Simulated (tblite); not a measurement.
**Geometry relaxation, with input and output: C$_{6}$H$_{7}$P$_{3}$**

- system: C$_{6}$H$_{7}$P$_{3}$, SMILES c1ccc(-p2[pH][pH]2)cc1
- method: GFN2-xTB geometry optimisation, gas phase (tblite 0.8.0)

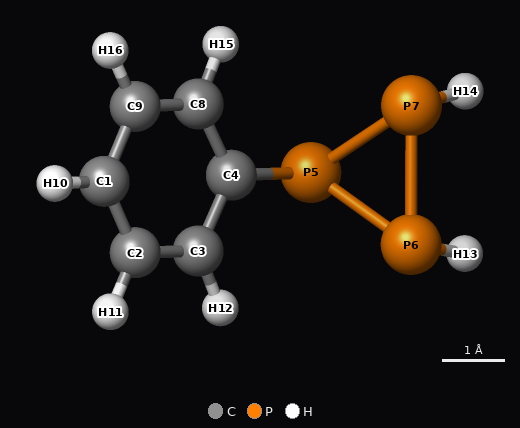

**Figure 1.** The starting structure (ball-and-stick view, seen at a tilt; atoms are numbered from 1 in the order of the input). Bond lengths as drawn: C–C 1.38 to 1.41 Å, C–H 1.08 to 1.10 Å, C–P 1.82 Å, H–P 1.41 to 1.42 Å and P–P 2.28 to 2.30 Å.

### The input
```
{"job": {"kind": "relax", "xc": "GFN2-xTB", "basis": "xTB"}, "charge": 0, "multiplicity": 1}
C     -2.399000    -0.171400     0.903700
C     -1.338200    -0.281800     1.772800
C     -0.026500    -0.440800     1.289100
C      0.206800    -0.450500    -0.104900
P      1.895400    -0.698600    -0.737200
P      2.927800     1.138400     0.142100
P      2.126700     1.215500    -1.988200
C     -0.882900    -0.354900    -0.962300
C     -2.181700    -0.211900    -0.468500
H     -3.420900    -0.052700     1.295400
H     -1.506000    -0.266100     2.854200
H      0.780000    -0.542400     1.995700
H      4.258600     0.779500    -0.162100
H      3.328700     0.862700    -2.653200
H     -0.749700    -0.391400    -2.042400
H     -3.026700    -0.124800    -1.145500
```

The first line tells a small driver script what to run in tblite; the rest is the geometry in Å.

Run on 1 CPU thread, shared host.

Launch command:
```bash
OMP_NUM_THREADS=1 python <driver script> task.json out
```

### What the program printed
```
step      E/eV     max force
  0    -651.94088    1.908
  1    -652.06953    1.161
  2    -652.13680    0.390
  3    -652.14497    0.327
  4    -652.16080    0.441
  5    -652.17664    0.538
  6    -652.19078    0.365
  7    -652.19943    0.220
  8    -652.20511    0.240
  9    -652.20906    0.190
 10    -652.21104    0.102
 11    -652.21194    0.082
 12    -652.21256    0.073
 13    -652.21313    0.082
 14    -652.21360    0.060
 15    -652.21397    0.053
 16    -652.21436    0.059
 17    -652.21489    0.075
 18    -652.21544    0.060
 19    -652.21581    0.037
 20    -652.21596    0.024
 21    -652.21602    0.021
 22    -652.21607    0.017
 23    -652.21611    0.014
 24    -652.21613    0.012
 25    -652.21615    0.011
 26    -652.21616    0.009
```

### Trajectory as extended XYZ (Å, eV, eV/Å), 14 of the 27 frames kept, from step=0 to step=26
```
16
Properties=species:S:1:pos:R:3:forces:R:3 step=0 energy=-651.94088
C    -2.3990   -0.1714    0.9037   -0.6730   0.0980  -0.1870
C    -1.3382   -0.2818    1.7728    1.1010  -0.2320   0.2660
C    -0.0265   -0.4408    1.2891   -1.0010   0.1810  -0.4970
C     0.2068   -0.4505   -0.1049   -0.3310   0.1620   1.0290
P     1.8954   -0.6986   -0.7372    0.9580   1.5960  -0.4190
P     2.9278    1.1384    0.1421   -0.7790  -0.6450  -1.0880
P     2.1267    1.2155   -1.9882    0.2480  -0.8700   1.2980
C    -0.8829   -0.3549   -0.9623   -0.6650   0.0510  -0.1890
C    -2.1817   -0.2119   -0.4685    0.3800  -0.0260   0.0770
H    -3.4209   -0.0527    1.2954    0.5800  -0.0610  -0.2380
H    -1.5060   -0.2661    2.8542    0.0920   0.0090  -0.4470
H     0.7800   -0.5424    1.9957    0.1750   0.0200  -0.0680
H     4.2586    0.7795   -0.1621   -0.2470  -0.1550  -0.0690
H     3.3287    0.8627   -2.6532   -0.2410  -0.1200   0.2420
H    -0.7497   -0.3914   -2.0424    0.1510   0.0360   0.2280
H    -3.0267   -0.1248   -1.1455    0.2530  -0.0430   0.0620
16
Properties=species:S:1:pos:R:3:forces:R:3 step=2 energy=-652.13680
C    -2.4024   -0.1702    0.9036    0.2400  -0.0270  -0.0310
C    -1.3262   -0.2872    1.7739   -0.2750  -0.0360  -0.0760
C    -0.0428   -0.4367    1.2839    0.2380   0.0130   0.1310
C     0.1930   -0.4433   -0.0873    0.1670   0.1810  -0.3020
P     1.9251   -0.6441   -0.7501   -0.0860   0.0480  -0.0030
P     2.9018    1.1170    0.1064   -0.0100   0.0770   0.1260
P     2.1339    1.1864   -1.9447   -0.1130   0.0230  -0.0300
C    -0.8926   -0.3542   -0.9628    0.0710   0.0180   0.1310
C    -2.1781   -0.2119   -0.4644    0.0110  -0.0150   0.0700
H    -3.4054   -0.0542    1.2887    0.0450   0.0090  -0.0140
H    -1.5016   -0.2660    2.8405    0.0650  -0.0100  -0.0200
H     0.7808   -0.5406    1.9875   -0.0570   0.0610  -0.2200
H     4.2478    0.7731   -0.1648   -0.3120  -0.1670  -0.0580
H     3.3193    0.8573   -2.6433   -0.1920  -0.1850   0.2360
H    -0.7438   -0.3899   -2.0353    0.1230   0.0350   0.0750
H    -3.0164   -0.1265   -1.1431    0.0860  -0.0240  -0.0140
16
Properties=species:S:1:pos:R:3:forces:R:3 step=4 energy=-652.16080
C    -2.3947   -0.1712    0.9021   -0.2210   0.0060  -0.0470
C    -1.3306   -0.2914    1.7705    0.4330  -0.0540   0.0630
C    -0.0377   -0.4340    1.2833   -0.1830   0.0780  -0.2920
C     0.2013   -0.4305   -0.0955    0.0230   0.0890   0.2560
P     1.9240   -0.6347   -0.7523   -0.0500  -0.0820   0.0210
P     2.8966    1.1200    0.1106   -0.1100   0.1180   0.1510
P     2.1264    1.1852   -1.9410   -0.1810   0.1420  -0.0430
C    -0.8892   -0.3526   -0.9577    0.0150   0.0580  -0.0950
C    -2.1760   -0.2130   -0.4623    0.1630  -0.0240  -0.0870
H    -3.3989   -0.0540    1.2861    0.0400   0.0050  -0.0130
H    -1.4973   -0.2667    2.8376    0.0250  -0.0280  -0.0020
H     0.7810   -0.5367    1.9753    0.1770   0.0330   0.0380
H     4.2262    0.7606   -0.1693   -0.1470  -0.1700  -0.0690
H     3.3057    0.8437   -2.6264   -0.0780  -0.1840   0.1470
H    -0.7352   -0.3873   -2.0289    0.0780   0.0360   0.0180
H    -3.0092   -0.1285   -1.1434    0.0160  -0.0220  -0.0460
16
Properties=species:S:1:pos:R:3:forces:R:3 step=6 energy=-652.19078
C    -2.3865   -0.1736    0.8989   -0.1650  -0.0170  -0.0190
C    -1.3216   -0.3002    1.7654    0.3510   0.0680   0.0750
C    -0.0319   -0.4248    1.2719   -0.0840   0.0690  -0.0760
C     0.2144   -0.4033   -0.1002   -0.1620  -0.1170   0.2920
P     1.9191   -0.6214   -0.7539   -0.0040  -0.0590   0.0880
P     2.8781    1.1316    0.1259   -0.1910   0.0250   0.0060
P     2.1012    1.1920   -1.9352   -0.1280   0.1530   0.0350
C    -0.8787   -0.3456   -0.9541   -0.0070   0.0980  -0.2080
C    -2.1653   -0.2159   -0.4636    0.1000   0.0160  -0.1020
H    -3.3875   -0.0531    1.2818   -0.0530  -0.0060   0.0220
H    -1.4871   -0.2704    2.8324    0.0380  -0.0650   0.0040
H     0.7912   -0.5271    1.9544    0.2370   0.0270   0.1640
H     4.1792    0.7271   -0.1820    0.0350  -0.0950  -0.0390
H     3.2771    0.8075   -2.5872    0.0240  -0.1040   0.0160
H    -0.7146   -0.3802   -2.0186    0.0360   0.0340  -0.1890
H    -2.9948   -0.1336   -1.1473   -0.0270  -0.0270  -0.0700
16
Properties=species:S:1:pos:R:3:forces:R:3 step=8 energy=-652.20511
C    -2.3835   -0.1765    0.8973    0.1120  -0.0180  -0.0280
C    -1.3099   -0.2994    1.7646   -0.1390   0.1110   0.0160
C    -0.0262   -0.4175    1.2700    0.1480   0.0080   0.1890
C     0.2136   -0.3963   -0.0961   -0.0660  -0.1430  -0.0750
P     1.9149   -0.6170   -0.7494   -0.0530   0.0310   0.0630
P     2.8603    1.1379    0.1335   -0.0280  -0.0640  -0.0700
P     2.0828    1.2025   -1.9307    0.0250  -0.0130   0.0390
C    -0.8720   -0.3370   -0.9610   -0.0070   0.0470  -0.0550
C    -2.1577   -0.2159   -0.4682   -0.0400   0.0470   0.0030
H    -3.3850   -0.0532    1.2809    0.0030  -0.0370   0.0020
H    -1.4792   -0.2760    2.8306    0.0410  -0.0510   0.0270
H     0.8066   -0.5202    1.9501    0.0800   0.0440   0.0630
H     4.1554    0.7057   -0.1899   -0.0360   0.0110   0.0250
H     3.2624    0.7841   -2.5658   -0.0510   0.0050   0.0080
H    -0.7017   -0.3745   -2.0245    0.0250   0.0420  -0.1650
H    -2.9883   -0.1378   -1.1528   -0.0150  -0.0210  -0.0430
16
Properties=species:S:1:pos:R:3:forces:R:3 step=10 energy=-652.21104
C    -2.3801   -0.1779    0.8956    0.0920   0.0200  -0.0390
C    -1.3070   -0.2929    1.7659   -0.0780   0.0330   0.0130
C    -0.0202   -0.4141    1.2766    0.0530  -0.0100   0.0340
C     0.2086   -0.4033   -0.0941    0.0090  -0.0370  -0.0580
P     1.9101   -0.6158   -0.7442   -0.0450  -0.0110  -0.0150
P     2.8524    1.1370    0.1329    0.0410  -0.0250   0.0010
P     2.0776    1.2062   -1.9277    0.0230  -0.0700   0.0070
C    -0.8708   -0.3313   -0.9685   -0.0040  -0.0220   0.0220
C    -2.1564   -0.2131   -0.4720   -0.0220   0.0320   0.0100
H    -3.3835   -0.0557    1.2806    0.0660  -0.0530  -0.0260
H    -1.4748   -0.2809    2.8323    0.0040  -0.0080   0.0280
H     0.8184   -0.5153    1.9548   -0.0250   0.0500  -0.0140
H     4.1468    0.6994   -0.1909   -0.0500   0.0270   0.0360
H     3.2554    0.7769   -2.5593   -0.0570   0.0270   0.0000
H    -0.6965   -0.3699   -2.0361    0.0050   0.0500   0.0120
H    -2.9877   -0.1403   -1.1573   -0.0140  -0.0020  -0.0120
16
Properties=species:S:1:pos:R:3:forces:R:3 step=12 energy=-652.21256
C    -2.3760   -0.1770    0.8938   -0.0020   0.0200  -0.0180
C    -1.3070   -0.2899    1.7669    0.0680  -0.0090   0.0210
C    -0.0182   -0.4134    1.2787   -0.0360   0.0020  -0.0630
C     0.2074   -0.4068   -0.0948    0.0000   0.0070   0.0480
P     1.9071   -0.6165   -0.7438    0.0070  -0.0510  -0.0220
P     2.8516    1.1356    0.1331   -0.0220  -0.0010   0.0310
P     2.0766    1.2037   -1.9262   -0.0380  -0.0230   0.0080
C    -0.8709   -0.3310   -0.9698    0.0020  -0.0190  -0.0070
C    -2.1564   -0.2107   -0.4738    0.0130   0.0100  -0.0090
H    -3.3793   -0.0594    1.2788    0.0330  -0.0400  -0.0170
H    -1.4735   -0.2825    2.8342   -0.0110   0.0100  -0.0020
H     0.8208   -0.5112    1.9556   -0.0130   0.0390  -0.0060
H     4.1422    0.6987   -0.1894    0.0130   0.0020   0.0190
H     3.2508    0.7760   -2.5576   -0.0030   0.0040  -0.0260
H    -0.6948   -0.3657   -2.0382    0.0000   0.0400   0.0420
H    -2.9881   -0.1411   -1.1590   -0.0110   0.0090   0.0010
16
Properties=species:S:1:pos:R:3:forces:R:3 step=14 energy=-652.21360
C    -2.3714   -0.1753    0.8920   -0.0280  -0.0100   0.0040
C    -1.3047   -0.2882    1.7679    0.0320  -0.0140  -0.0020
C    -0.0176   -0.4127    1.2781   -0.0070   0.0110  -0.0300
C     0.2070   -0.4085   -0.0947    0.0080   0.0110   0.0280
P     1.9052   -0.6199   -0.7449    0.0340  -0.0380   0.0060
P     2.8492    1.1342    0.1353   -0.0530  -0.0250   0.0110
P     2.0731    1.2000   -1.9243   -0.0440   0.0030   0.0070
C    -0.8705   -0.3318   -0.9700    0.0130   0.0120  -0.0170
C    -2.1555   -0.2084   -0.4758    0.0090  -0.0080   0.0110
H    -3.3739   -0.0649    1.2764   -0.0270  -0.0150   0.0080
H    -1.4731   -0.2830    2.8354   -0.0060   0.0180  -0.0250
H     0.8213   -0.5051    1.9549    0.0120   0.0220   0.0030
H     4.1388    0.6981   -0.1870    0.0330  -0.0020   0.0120
H     3.2464    0.7752   -2.5576    0.0100  -0.0010  -0.0290
H    -0.6931   -0.3597   -2.0371    0.0080   0.0190  -0.0020
H    -2.9888   -0.1410   -1.1601    0.0060   0.0170   0.0140
16
Properties=species:S:1:pos:R:3:forces:R:3 step=16 energy=-652.21436
C    -2.3694   -0.1748    0.8914   -0.0090  -0.0360   0.0080
C    -1.3023   -0.2875    1.7680   -0.0540  -0.0020  -0.0240
C    -0.0169   -0.4117    1.2772    0.0400   0.0130   0.0260
C     0.2073   -0.4096   -0.0944    0.0250   0.0020  -0.0380
P     1.9059   -0.6253   -0.7451    0.0160  -0.0080   0.0130
P     2.8446    1.1308    0.1374   -0.0050  -0.0460  -0.0120
P     2.0683    1.1969   -1.9228    0.0030  -0.0190  -0.0060
C    -0.8695   -0.3316   -0.9705    0.0160   0.0290   0.0020
C    -2.1543   -0.2071   -0.4767   -0.0040  -0.0110   0.0260
H    -3.3720   -0.0702    1.2753   -0.0440  -0.0010   0.0190
H    -1.4733   -0.2821    2.8349    0.0060   0.0180  -0.0190
H     0.8222   -0.4991    1.9546    0.0160   0.0100  -0.0020
H     4.1387    0.6984   -0.1838   -0.0130   0.0150   0.0200
H     3.2438    0.7754   -2.5601   -0.0260   0.0140  -0.0040
H    -0.6915   -0.3539   -2.0369    0.0120   0.0030  -0.0260
H    -2.9890   -0.1397   -1.1598    0.0200   0.0190   0.0170
16
Properties=species:S:1:pos:R:3:forces:R:3 step=18 energy=-652.21544
C    -2.3690   -0.1772    0.8913    0.0020  -0.0460  -0.0040
C    -1.3006   -0.2870    1.7664   -0.0570   0.0090  -0.0150
C    -0.0145   -0.4089    1.2763    0.0300   0.0100   0.0290
C     0.2097   -0.4110   -0.0953    0.0160  -0.0050  -0.0370
P     1.9086   -0.6348   -0.7448   -0.0200   0.0060  -0.0080
P     2.8373    1.1220    0.1397    0.0500  -0.0210  -0.0120
P     2.0612    1.1905   -1.9210    0.0380  -0.0400  -0.0100
C    -0.8671   -0.3288   -0.9715    0.0110   0.0250   0.0110
C    -2.1522   -0.2062   -0.4766   -0.0050  -0.0020   0.0130
H    -3.3728   -0.0782    1.2751   -0.0190   0.0030   0.0110
H    -1.4733   -0.2788    2.8325    0.0160   0.0140   0.0040
H     0.8250   -0.4893    1.9546    0.0050  -0.0030  -0.0080
H     4.1382    0.7002   -0.1773   -0.0490   0.0210   0.0170
H     3.2380    0.7773   -2.5647   -0.0420   0.0220   0.0180
H    -0.6884   -0.3450   -2.0384    0.0040  -0.0080  -0.0080
H    -2.9878   -0.1358   -1.1579    0.0210   0.0150  -0.0010
16
Properties=species:S:1:pos:R:3:forces:R:3 step=20 energy=-652.21596
C    -2.3696   -0.1808    0.8911   -0.0050  -0.0230  -0.0030
C    -1.3007   -0.2867    1.7652    0.0060   0.0040   0.0070
C    -0.0130   -0.4067    1.2761   -0.0110   0.0050  -0.0040
C     0.2116   -0.4113   -0.0963   -0.0070   0.0000   0.0110
P     1.9094   -0.6393   -0.7451   -0.0150  -0.0060  -0.0130
P     2.8352    1.1170    0.1406    0.0110   0.0120   0.0020
P     2.0587    1.1858   -1.9203    0.0040  -0.0110   0.0060
C    -0.8655   -0.3261   -0.9717   -0.0010   0.0070   0.0010
C    -2.1508   -0.2060   -0.4762    0.0000   0.0020  -0.0050
H    -3.3741   -0.0820    1.2755    0.0040  -0.0050  -0.0010
H    -1.4724   -0.2764    2.8313    0.0140   0.0100   0.0100
H     0.8270   -0.4846    1.9541   -0.0020  -0.0060  -0.0040
H     4.1358    0.7015   -0.1736   -0.0050   0.0010  -0.0010
H     3.2334    0.7786   -2.5659   -0.0010   0.0040   0.0030
H    -0.6866   -0.3410   -2.0391   -0.0040  -0.0070   0.0090
H    -2.9860   -0.1331   -1.1571    0.0100   0.0120  -0.0180
16
Properties=species:S:1:pos:R:3:forces:R:3 step=22 energy=-652.21607
C    -2.3699   -0.1826    0.8910   -0.0010  -0.0030   0.0020
C    -1.3009   -0.2865    1.7653    0.0070  -0.0020   0.0050
C    -0.0132   -0.4061    1.2762   -0.0060   0.0010  -0.0030
C     0.2115   -0.4113   -0.0961   -0.0060   0.0020   0.0080
P     1.9086   -0.6398   -0.7458    0.0000  -0.0030   0.0030
P     2.8357    1.1172    0.1407   -0.0140   0.0040   0.0010
P     2.0587    1.1848   -1.9199   -0.0110   0.0070   0.0050
C    -0.8653   -0.3253   -0.9715   -0.0030   0.0000   0.0000
C    -2.1507   -0.2060   -0.4763   -0.0030   0.0000  -0.0010
H    -3.3741   -0.0826    1.2756    0.0020  -0.0110  -0.0020
H    -1.4713   -0.2755    2.8318    0.0080   0.0090   0.0050
H     0.8271   -0.4846    1.9536   -0.0020  -0.0030  -0.0010
H     4.1350    0.7016   -0.1734    0.0140  -0.0050  -0.0060
H     3.2328    0.7789   -2.5656    0.0120  -0.0030  -0.0030
H    -0.6865   -0.3412   -2.0388   -0.0020  -0.0020   0.0030
H    -2.9850   -0.1321   -1.1581    0.0050   0.0090  -0.0140
16
Properties=species:S:1:pos:R:3:forces:R:3 step=24 energy=-652.21613
C    -2.3699   -0.1841    0.8910    0.0030   0.0090   0.0020
C    -1.3007   -0.2863    1.7657   -0.0050  -0.0030  -0.0010
C    -0.0134   -0.4056    1.2762    0.0040  -0.0030   0.0030
C     0.2112   -0.4113   -0.0958    0.0010   0.0000  -0.0050
P     1.9081   -0.6408   -0.7461    0.0040   0.0050   0.0100
P     2.8350    1.1169    0.1408   -0.0040  -0.0080  -0.0020
P     2.0579    1.1841   -1.9194   -0.0020   0.0070  -0.0050
C    -0.8653   -0.3247   -0.9713   -0.0020  -0.0050   0.0010
C    -2.1508   -0.2059   -0.4765   -0.0030  -0.0010   0.0030
H    -3.3741   -0.0841    1.2754   -0.0030  -0.0120   0.0000
H    -1.4701   -0.2741    2.8323    0.0030   0.0070   0.0010
H     0.8271   -0.4843    1.9534   -0.0010  -0.0010   0.0010
H     4.1352    0.7017   -0.1732    0.0020  -0.0010  -0.0040
H     3.2327    0.7792   -2.5659    0.0020  -0.0010   0.0030
H    -0.6865   -0.3409   -2.0385    0.0000   0.0000  -0.0020
H    -2.9841   -0.1306   -1.1595    0.0030   0.0060  -0.0040
16
Properties=species:S:1:pos:R:3:forces:R:3 step=26 energy=-652.21616
C    -2.3700   -0.1844    0.8911    0.0000   0.0050  -0.0010
C    -1.3007   -0.2864    1.7658   -0.0020   0.0010  -0.0020
C    -0.0134   -0.4055    1.2763    0.0020  -0.0030   0.0010
C     0.2111   -0.4114   -0.0958    0.0020  -0.0020  -0.0020
P     1.9081   -0.6413   -0.7456    0.0000   0.0040   0.0010
P     2.8344    1.1162    0.1408    0.0080  -0.0030  -0.0010
P     2.0574    1.1840   -1.9195    0.0050  -0.0010  -0.0050
C    -0.8654   -0.3247   -0.9713    0.0010  -0.0040   0.0000
C    -2.1509   -0.2058   -0.4765    0.0010   0.0010   0.0010
H    -3.3743   -0.0858    1.2754   -0.0040  -0.0080   0.0010
H    -1.4693   -0.2729    2.8326   -0.0010   0.0040  -0.0010
H     0.8271   -0.4840    1.9534    0.0000  -0.0010   0.0020
H     4.1355    0.7017   -0.1733   -0.0080   0.0010  -0.0020
H     3.2327    0.7793   -2.5659   -0.0050   0.0020   0.0060
H    -0.6865   -0.3407   -2.0384   -0.0010   0.0000  -0.0010
H    -2.9834   -0.1293   -1.1605    0.0010   0.0030   0.0030
```

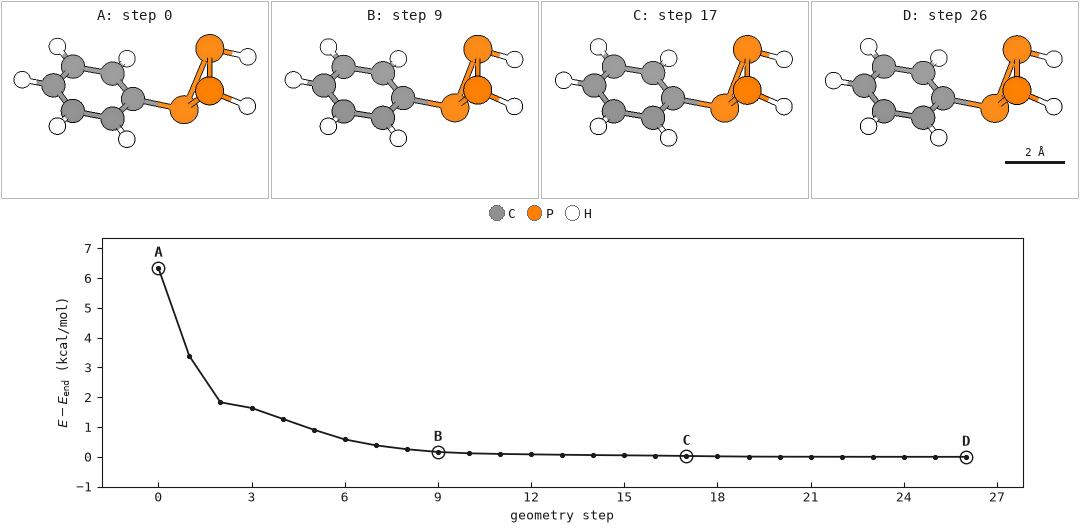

**Figure 2.** Frames of the relaxation (ball-and-stick view, seen at a tilt) above the curves, on which the letters mark them (steps are counted from 0).

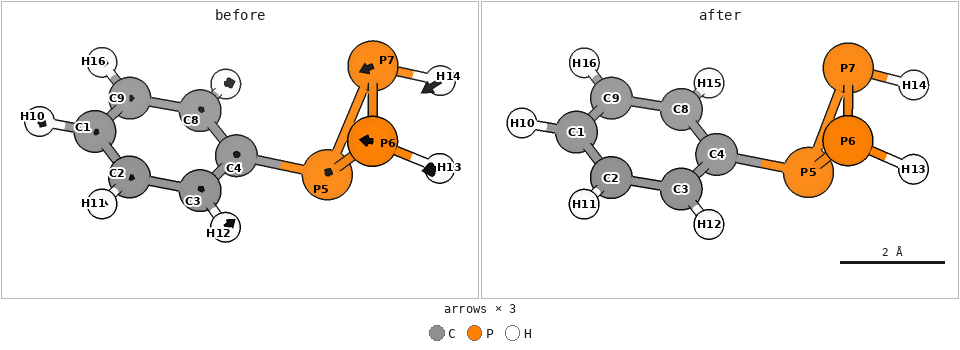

**Figure 3.** Before (left) and after (right) the relaxation, at one scale (ball-and-stick view, seen at a tilt). The black arrows give the displacements, magnified 3 times. The largest move after the best rigid fit is that of H14, 0.15 Å. By element the largest moves are H 0.15 Å, P 0.10 Å, C 0.04 Å. Among the contacts that change: P5–P7 2.298 → 2.175 Å, P5–P6 2.283 → 2.175 Å, P6–P7 2.277 → 2.203 Å, C2–C3 1.407 → 1.382 Å. Among the angles that change: P5–P7–H14 97.7° → 93.7°, C9–C8–H15 117.9° → 120.5°, C4–C3–H12 121.5° → 119.5°. The energy falls by 6.35 kcal/mol in 26 geometry steps. The largest force component goes from 1.6 to 0.008 eV/Å. (Atoms are counted from 1 in the order of the input.)

### Results in brief

```tsv
quantity	value
outcome	converged
total energy	−652.2162 eV
peak memory	0.18 GiB
```
